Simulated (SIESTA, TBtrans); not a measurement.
# Green-function transport: 1,5-naphthalenedithiolate between adatoms on two Au(111) faces, 3 x 3 cell, part 2 of 2

A study of how the conductance of 1,5-naphthalenedithiolate between adatoms on two Au(111) faces, 3 x 3 cell changes with the level of theory. The current runs along the third cell vector; the first and last atoms are layers of the leads.

SIESTA 5.4.2 and TBtrans 5.4.2; PBE, numerical atomic orbitals (DZP), PseudoDojo norm-conserving files converted to PSML; other levels are named step by step (the session's first sound run).

So far. Step 2 (One principal layer of the lead): SIESTA lists orbital radii in bohr. The longest on the lead's atoms, 6.13 bohr, is 3.24 Å, so two such orbitals overlap up to 6.49 Å; the nearest atoms of layers two apart are 9.78 Å apart. The projectors of the pseudopotentials let the Hamiltonian reach a little farther than the overlap. Step 3 (The junction at zero bias, case PBE, DZP): This run is periodic; the leads' self-energies come in only at the next step.

## Step 4: T(E) at 0 V, case PBE, DZP

This step: PBE, numerical atomic orbitals (DZP), PseudoDojo norm-conserving files converted to PSML; Hamiltonian of the periodic cell between leads' self-energies (TBtrans 5.4.2).

T(E) comes from the Green function of the saved Hamiltonian with both leads attached, energy by energy.

Input file TBT.fdf:

```
TS.Voltage 0 eV
TBT.HS DEV.TSHS
%block TBT.k
  4 0 0 0.0
  0 4 0 0.0
  0 0 1 0.0
%endblock TBT.k
%block TBT.Contour.line
  from -1.02 eV to 1.02 eV
  delta 0.04 eV
  method mid-rule
%endblock TBT.Contour.line
TBT.T.Bulk true
TBT.DOS.Gf true
TBT.T.Eig 3
TBT.Elecs.Eta 0.0001 eV
%include DEV.fdf
```

The run is started by

```console
OMP_NUM_THREADS=1 mpirun -n 4 tbtrans TBT.fdf > dzp.tbt0.out
```

Output:

```text
[set-up: chosen lines alone; mixer, timer, moment and ruler lines and repeats of a warning are left out throughout]
                           *  WELCOME TO TBtrans  *
reinit: Reading from file TBT.fdf
reinit: System Label: DEV
tbt: Number of transport k-points = 10
tbt: Electronic temperature (reference)             =  300.0000 K
tbt: No applied bias
tbt:           >> Electrodes <<
tbt: >> Left
tbt:   Chemical shift                               =    0.000000 eV
tbt:   Electronic temperature                       =  300.000000 K
tbt:   Electrode self-energy imaginary Eta          =  0.1000E-03 eV
tbt: >> Right
tbt:   Chemical shift                               =    0.000000 eV
tbt:   Electronic temperature                       =  300.000000 K
tbt:   Electrode self-energy imaginary Eta          =  0.1000E-03 eV
ts:              >> TBtrans contour <<
 Left principal cell is perfect!
 Right principal cell is perfect!
Region (38): [A]-device
  [ 28 -- 65 ]
  [ 1 -- 27 ]
  [ 28 -- 35 ]
  [ 66 -- 92 ]
  [ 48 -- 65 ]
Region (4): [TRI] device region
tbt: [memory] sum of electrode and sparse: 53.137 MB
tbt: Estimated file size of DEV.TBT.nc: 3.123 MB
[...]
Currents (ensure entire Fermi function window):
Left -> Right, V [V] / I [A]:  0.00000     V /  0.00000     A
Left -> Right, V [V] / P [W]:  0.00000     V /  0.00000     W
```

Run time: 32 min. Hardware: 4 MPI ranks of Arm Neoverse V1, shared host; peak memory 0.65 GiB.

Numbers from this step:

| Item | Value |
| --- | --- |
| transmission at the Fermi level | 0.2380 |
| open channels of the lead | 7.685 |
| conductance | 0.2602 G₀ |
| thermopower | 67.63 μV/K |

One spin. Transmission against energy, zero at the Fermi level:

```
energy (eV)  transmission
     -1.000         0.880
     -0.880         0.992
     -0.760         0.989
     -0.680          1.00
     -0.640         0.986
     -0.520         0.781
     -0.440          1.09
     -0.400         0.881
     -0.280         0.806
     -0.200         0.999
     -0.160         0.906
     -0.040         0.357
      0.000         0.238
      0.040         0.157
      0.160        0.0687
      0.280        0.0627
      0.400        0.0734
      0.520        0.0112
      0.640       0.00820
      0.760       0.00706
      0.880       0.00662
      1.000       0.00671
```

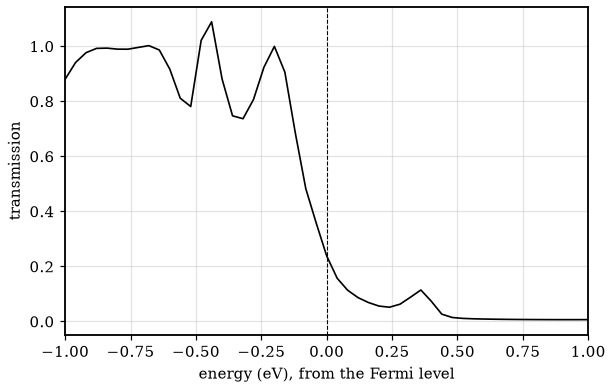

Transmission, plotted against energy.

At the mean Fermi level; k in fractions of b1, b2. Transmission by k:

```
   k1         k2  weight       t
-0.25   5.12e-18   0.125  0.2202
    0          0  0.0625  0.5489
  0.5  -1.02e-17  0.0625  0.2222
-0.25       0.25   0.125  0.1987
    0       0.25   0.125  0.2205
 0.25       0.25   0.125  0.2258
  0.5       0.25   0.125  0.2161
-0.25        0.5   0.125  0.2166
    0        0.5  0.0625  0.2222
  0.5        0.5  0.0625  0.2183
```

One spin. Table of open channels of the lead by energy, zero at the Fermi level:

| energy (eV) | open channels of the lead |
| --- | --- |
| -1.000 | 5.69 |
| -0.920 | 5.69 |
| -0.800 | 5.69 |
| -0.720 | 5.69 |
| -0.600 | 5.81 |
| -0.520 | 5.81 |
| -0.400 | 6.56 |
| -0.320 | 7.68 |
| -0.200 | 7.68 |
| -0.120 | 7.68 |
| 0.000 | 7.68 |
| 0.120 | 7.68 |
| 0.200 | 7.68 |
| 0.320 | 7.31 |
| 0.400 | 7.31 |
| 0.480 | 7.31 |
| 0.600 | 7.31 |
| 0.720 | 7.31 |
| 0.800 | 7.31 |
| 0.880 | 7.31 |
| 1.000 | 7.31 |

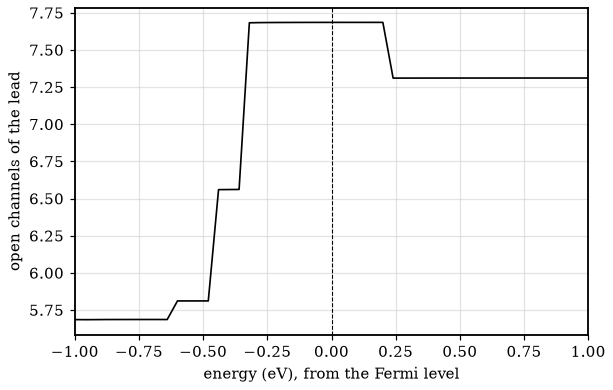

Open channels of the lead against energy.

Table of eigenchannel transmission by energy, zero at the Fermi level:

```
energy (eV)  channel 1  channel 2  channel 3
     -1.000      0.879     6.2e-4     9.4e-5
     -0.880      0.991    0.00134     9.6e-5
     -0.760      0.985    0.00393     9.7e-5
     -0.640      0.969     0.0176     9.6e-5
     -0.520      0.611      0.170     9.4e-5
     -0.400      0.786     0.0944     9.4e-5
     -0.280      0.780     0.0262     9.3e-5
     -0.160      0.899    0.00691     9.4e-5
     -0.040      0.355    0.00249     9.4e-5
      0.000      0.236    0.00189     9.4e-5
      0.040      0.156    0.00147     9.2e-5
      0.160     0.0678     7.9e-4     7.7e-5
      0.280     0.0621     4.8e-4     5.6e-5
      0.400     0.0730     3.1e-4     4.2e-5
      0.520     0.0109     2.3e-4     3.6e-5
      0.640    0.00792     2.5e-4     2.4e-5
      0.760    0.00676     2.8e-4     1.8e-5
      0.880    0.00631     3.0e-4     1.3e-5
      1.000    0.00640     3.0e-4     1.0e-5
```

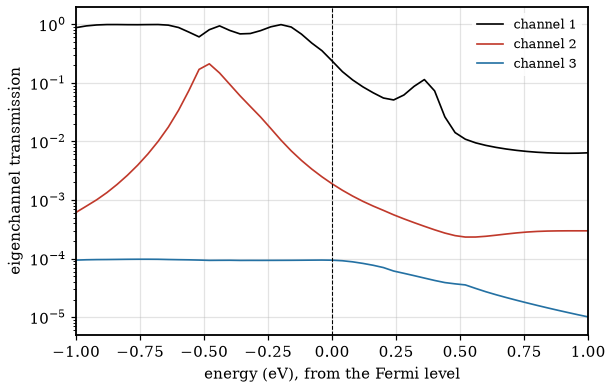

Eigenchannel transmission, plotted against energy.

The conductance is 0.260 G0. At the Fermi level one eigenchannel carries it, with T = 0.24 (means over the transverse mesh). The thermopower is positive, since T(E) falls through the Fermi level. By hand: With G0 = 2e²/h = 77.48 µS, G = 0.260 × 77.48 µS = 20.2 µS, a resistance of 49.6 kΩ a cell. Mott's formula S = −(π²k²T/3e) d ln T/dE has the factor 7.33 µV/K × eV at 300 K; T(−0.05 eV) = 0.3886 and T(+0.05 eV) = 0.1462 give a slope of -9.78 per eV and S ≈ 71.7 µV/K, against 67.6 from the full integral.

## Step 5: The junction at zero bias, case basis SZP

This step: PBE, numerical atomic orbitals (SZP), PseudoDojo norm-conserving files converted to PSML; periodic run of the junction (SIESTA 5.4.2).

Changed here: basis SZP. A smaller basis is cheaper as a rule and a larger one more complete; the conductance shows what that is worth. The electrode was run again at this level first.

Input file DEV.fdf:

```
SystemLabel DEV
NumberOfAtoms 92
NumberOfSpecies 4
%block ChemicalSpeciesLabel
  1 79 Au
  2 16 S
  3 1 H
  4 6 C
%endblock ChemicalSpeciesLabel
LatticeConstant 1.0 Ang
%block LatticeVectors
  8.845906 0.000000 0.000000
  4.422953 7.660779 0.000000
  0.000000 0.000000 30.741782
%endblock LatticeVectors
AtomicCoordinatesFormat Ang
%block AtomicCoordinatesAndAtomicSpecies
  0.000000 0.000000 1.203775 1
  1.474318 2.553593 1.203775 1
  2.948635 5.107186 1.203775 1
  2.948635 0.000000 1.203775 1
  4.422953 2.553593 1.203775 1
  5.897271 5.107186 1.203775 1
  5.897271 0.000000 1.203775 1
  7.371588 2.553593 1.203775 1
  8.845906 5.107186 1.203775 1
  1.474318 0.851198 3.611326 1
  2.948635 3.404791 3.611326 1
  4.422953 5.958384 3.611326 1
  4.422953 0.851198 3.611326 1
  5.897271 3.404791 3.611326 1
  7.371588 5.958384 3.611326 1
  7.371588 0.851198 3.611326 1
  8.845906 3.404791 3.611326 1
  10.320223 5.958384 3.611326 1
  2.948635 1.702395 6.018877 1
  4.422953 4.255988 6.018877 1
  5.897271 6.809581 6.018877 1
  5.897271 1.702395 6.018877 1
  7.371588 4.255988 6.018877 1
  8.845906 6.809581 6.018877 1
  8.845906 1.702395 6.018877 1
  10.320223 4.255988 6.018877 1
  11.794541 6.809581 6.018877 1
  4.422953 2.553593 8.185672 1
  4.698878 0.662696 9.553413 2
  6.883928 1.842169 10.814677 3
[... 56 atom lines left out ...]
  5.897271 1.702395 29.538007 1
  7.371588 4.255988 29.538007 1
  8.845906 6.809581 29.538007 1
  8.845906 1.702395 29.538007 1
  10.320223 4.255988 29.538007 1
  11.794541 6.809581 29.538007 1
%endblock AtomicCoordinatesAndAtomicSpecies
XC.Functional GGA
XC.Authors PBE
PAO.BasisSize SZP
PAO.EnergyShift 0.01 Ry
PAO.SplitNorm 0.15
Mesh.Cutoff 300 Ry
ElectronicTemperature 300 K
Spin non-polarized
MaxSCFIterations 200
SCF.MustConverge true
SCF.DM.Tolerance 0.0001
SCF.H.Tolerance 0.001 eV
SCF.Mixer.Method Pulay
SCF.Mixer.Weight 0.05
SCF.Mixer.History 10
WriteMullikenPop 1
%block kgrid.MonkhorstPack
  4 0 0 0.0
  0 4 0 0.0
  0 0 2 0.0
%endblock kgrid.MonkhorstPack
%block TS.Elecs
  Left
  Right
%endblock TS.Elecs
%block TS.Elec.Left
  HS ELEC.TSHS
  chemical-potential Left
  semi-inf-direction -A3
  electrode-position 1
  bulk false
  Eta 0.0001 eV
  Out-of-core true
  tbt.Out-of-core false
%endblock TS.Elec.Left
%block TS.Elec.Right
  HS ELEC.TSHS
  chemical-potential Right
  semi-inf-direction +A3
  electrode-position end -1
  bulk false
  Eta 0.0001 eV
  Out-of-core true
  tbt.Out-of-core false
%endblock TS.Elec.Right
%block TS.ChemPots
  Left
  Right
%endblock TS.ChemPots
%block TS.ChemPot.Left
  mu V/2
  contour.eq
    begin
      C-Left
      T-Left
    end
%endblock TS.ChemPot.Left
%block TS.Contour.C-Left
  part circle
  from -130.0 eV + V/2 to -10 kT + V/2
  points 40
  method g-legendre
%endblock TS.Contour.C-Left
%block TS.Contour.T-Left
  part tail
  from prev to inf
  points 10
  method g-fermi
%endblock TS.Contour.T-Left
%block TS.ChemPot.Right
  mu -V/2
  contour.eq
    begin
      C-Right
      T-Right
    end
%endblock TS.ChemPot.Right
%block TS.Contour.C-Right
  part circle
  from -130.0 eV - V/2 to -10 kT - V/2
  points 40
  method g-legendre
%endblock TS.Contour.C-Right
%block TS.Contour.T-Right
  part tail
  from prev to inf
  points 10
  method g-fermi
%endblock TS.Contour.T-Right
TS.Elecs.Neglect.Principal true
TS.Contours.Eq.Pole 2.5 eV
%block TS.Contours.nEq
  neq
%endblock TS.Contours.nEq
%block TS.Contour.nEq.neq
  part line
  from -|V|/2 - 5 kT to |V|/2 + 5 kT
  delta 0.02 eV
  method mid-rule
%endblock TS.Contour.nEq.neq
SaveElectrostaticPotential true
DM.UseSaveDM true
SolutionMethod diagon
TS.HS.Save true
```

The run is started by

```console
OMP_NUM_THREADS=1 mpirun -n 4 siesta DEV.fdf > szp.scf0.out
```

Output:

```text
[...]
initatomlists: Number of atoms, orbitals, and projectors:     92  1094  1996
siesta: k-grid: Number of k-points = 23
Attempting to read DM from file... Failed...
InitMesh: MESH = 80 x 80 x 324 = 2073600
[...]
iscf     Eharris(eV)        E_KS(eV)     FreeEng(eV)     dDmax    Ef(eV) dHmax(eV)
[...]
scf:   25  -300597.439544  -300597.439531  -300597.512203  0.000426 -2.807349  0.009173
   scf:   26  -300597.439550  -300597.439546  -300597.512209  0.000404 -2.807366  0.007037
   scf:   27  -300597.439540  -300597.439544  -300597.512213  0.000114 -2.807674  0.004454
   scf:   28  -300597.439539  -300597.439542  -300597.512215  0.000089 -2.807762  0.001000
[...]
SCF Convergence by DM+H criterion
max |DM_out - DM_in|         :     0.0000893486
max |H_out - H_in|      (eV) :     0.0009999020
SCF cycle converged after 28 iterations
siesta:         Total = -300597.439542
siesta:         Fermi =      -2.807762
dhscf: Vacuum level (max, mean) =    2.941587    2.252590 eV
Job completed
```

Run time: 23 min. Hardware: 4 MPI ranks; peak memory 1.5 GiB.

This step gave:

* free energy: -300597.5122 eV
* Fermi energy: -2.808 eV
* orbitals: 1094

The largest force on an atom between the electrode layers is 2.4 eV/Å, so this geometry lies well off its minimum at this level.

## Step 6: Transmission at zero bias, case basis SZP

This step: PBE, numerical atomic orbitals (SZP), PseudoDojo norm-conserving files converted to PSML; Hamiltonian of the periodic cell between leads' self-energies (TBtrans 5.4.2).

TBT.fdf is that of step 4.

The run is started by

```console
OMP_NUM_THREADS=1 mpirun -n 4 tbtrans TBT.fdf > szp.tbt0.out
```

Output:

```text
[set-up: chosen lines alone; mixer, timer, moment and ruler lines and repeats of a warning are left out throughout]
                           *  WELCOME TO TBtrans  *
reinit: Reading from file TBT.fdf
reinit: System Label: DEV
tbt: Number of transport k-points = 10
tbt: Electronic temperature (reference)             =  300.0000 K
tbt: No applied bias
tbt:           >> Electrodes <<
tbt: >> Left
tbt:   Chemical shift                               =    0.000000 eV
tbt:   Electronic temperature                       =  300.000000 K
[...]
tbt:   Electronic temperature                       =  300.000000 K
tbt:   Electrode self-energy imaginary Eta          =  0.1000E-03 eV
ts:              >> TBtrans contour <<
 Left principal cell is perfect!
 Right principal cell is perfect!
Region (38): [A]-device
  [ 28 -- 65 ]
  [ 1 -- 27 ]
  [ 28 -- 35 ]
  [ 66 -- 92 ]
  [ 48 -- 65 ]
Region (4): [TRI] device region
tbt: [memory] sum of electrode and sparse: 28.681 MB
tbt: Estimated file size of DEV.TBT.nc: 2.152 MB
[...]
Currents (ensure entire Fermi function window):
Left -> Right, V [V] / I [A]:  0.00000     V /  0.00000     A
Left -> Right, V [V] / P [W]:  0.00000     V /  0.00000     W
```

Elapsed: 11 min, on 4 MPI ranks; peak memory 0.4 GiB.

Numbers from this step:

| Item | Value |
| --- | --- |
| transmission at the Fermi level | 0.08260 |
| conductance | 0.09701 G₀ |
| thermopower | 73.28 μV/K |

One spin. Table of transmission by energy, zero at the Fermi level:

```
energy (eV)  transmission
     -1.000         0.577
     -0.800         0.934
     -0.760         0.940
     -0.600         0.665
     -0.440          1.03
     -0.400         0.979
     -0.280         0.998
     -0.200         0.647
      0.000        0.0826
      0.200        0.0349
      0.400        0.0266
      0.600       0.00697
      0.800       0.00668
      1.000       0.00829
```

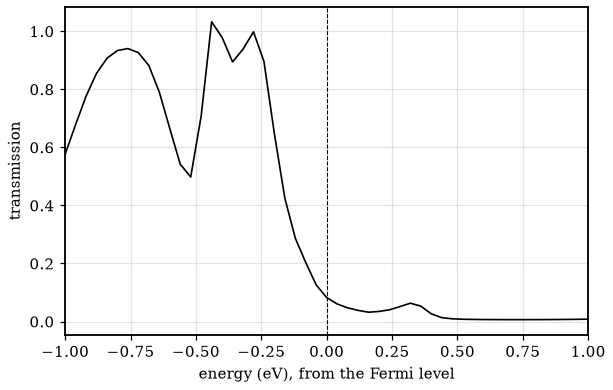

Transmission against energy.

The conductance is 0.0970 G0, 0.37 times that of the case PBE, DZP. That is a thermal mean; T at the Fermi level itself gives 0.0826 G0. The largest eigenchannels at the Fermi level pass 0.081 and 0.0017 (means over the transverse mesh). The thermopower is positive, since T(E) falls through the Fermi level. By hand: Mott's formula S = −(π²k²T/3e) d ln T/dE has the factor 7.33 µV/K × eV at 300 K; T(−0.05 eV) = 0.1452 and T(+0.05 eV) = 0.05726 give a slope of -9.31 per eV and S ≈ 68.2 µV/K, against 73.3 from the full integral.

## Step 7: The ladder of levels

This step: transmission of one junction over levels of basis, functional and code, with cost (SIESTA post-processed).

The levels are set side by side. They share one geometry, unless a row names other leads, so they differ by the settings that each row names.

Times from shared hosts. Ladder, by row:

| level | program | T at E_F, sum over listed spins | conductance (G0) | r.m.s. of T(E) from the first row | core-minutes, all zero-bias steps |
| --- | --- | --- | --- | --- | --- |
| PBE, DZP | TBtrans | 0.238 | 0.2602 | 0 | 356.3 |
| basis SZP | TBtrans | 0.0826 | 0.09701 | 0.1664 | 142.8 |

1e-10 stands for smaller values and for energies where a level's lead has no channel. Transmission against energy, zero at the Fermi level:

```
energy (eV)  PBE, DZP  basis SZP
     -1.000     0.880      0.577
     -0.800     0.989      0.934
     -0.760     0.989      0.940
     -0.680      1.00      0.882
     -0.600     0.917      0.665
     -0.440      1.09       1.03
     -0.400     0.881      0.979
     -0.200     0.999      0.647
      0.000     0.238     0.0826
      0.200    0.0559     0.0349
      0.400    0.0734     0.0266
      0.600   0.00884    0.00697
      0.800   0.00685    0.00668
      1.000   0.00671    0.00829
```

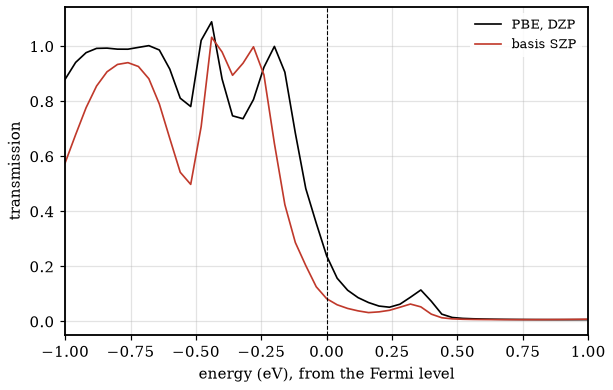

Transmission, plotted against energy.

## Step 8: Results

```yaml
conductance_pbe_dzp: 0.260 G₀
conductance_basis_szp: 0.0970 G₀
```

The conductance is 0.260 G0 by PBE, DZP and spans 0.0970 (basis SZP) to 0.260 G0 (PBE, DZP) over the 2 levels of the ladder counted here; side tests aren't counted. So the choice decides the result. Among rungs that give a conductance the cost spans 143 to 356 core-minutes on shared hosts, where costs within about 30 % count as alike and the number of cycles enters too; no other level comes within 10 % of the conductance by PBE, DZP. The geometry stands as built, unrelaxed; at zero bias the first case bears forces up to 2.0 eV/Å on atoms away from the electrode layers. Semilocal functionals misplace molecular levels, as a rule towards the Fermi level. The lower face lies in the electrode layer itself, so the junction's own Hamiltonian is kept there and the leads enter by their self-energies alone. The transverse mesh and the energy step were not refined, so the conductance is not shown to be converged. Spin-orbit coupling is left out. Of the session's 7 records, 1 is not shown: repeated electrode runs and relaxations, cycles of the same form as earlier ones, some side tests of settings, or summaries that rest on unsound runs.

[Logs are printed without paths, hosts, clocks, repeated set-up lines and the standing remarks that a program may print on its own settings, such as how far it seeks lower states.]

[Hosts, paths, dates, database ids (printed as entryN), source tags and the programs' standing remarks are cut or masked in the printed files.]

[The hand estimate by Mott's formula is printed only where it lies within 25 % of the full integral.]
